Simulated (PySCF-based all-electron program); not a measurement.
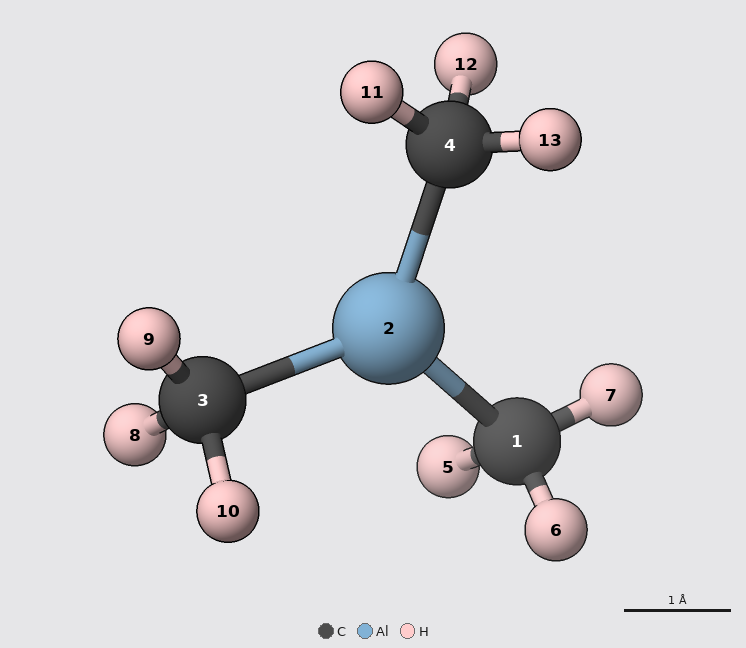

Source: calculation with PySCF-based all-electron program.

Orthographic view with a scale bar. Geometry: a fixed input geometry, not necessarily a minimum.

Give an XYZ file in the frame of the picture: x to the right, y up, z towards the viewer, origin at the mean of the atomic positions.

```xyz
13
C3H9Al
C    1.20  -1.06  -1.13
Al  -0.02   0.01  -0.02
C   -1.78  -0.67   0.63
C    0.56   1.75   0.59
H    0.55  -1.30  -2.10
H    1.57  -1.89  -0.74
H    2.09  -0.62  -1.52
H   -2.42  -0.99  -0.21
H   -2.28  -0.09   1.29
H   -1.54  -1.72   1.14
H   -0.17   2.25   1.26
H    0.71   2.51  -0.29
H    1.51   1.80   1.09
```
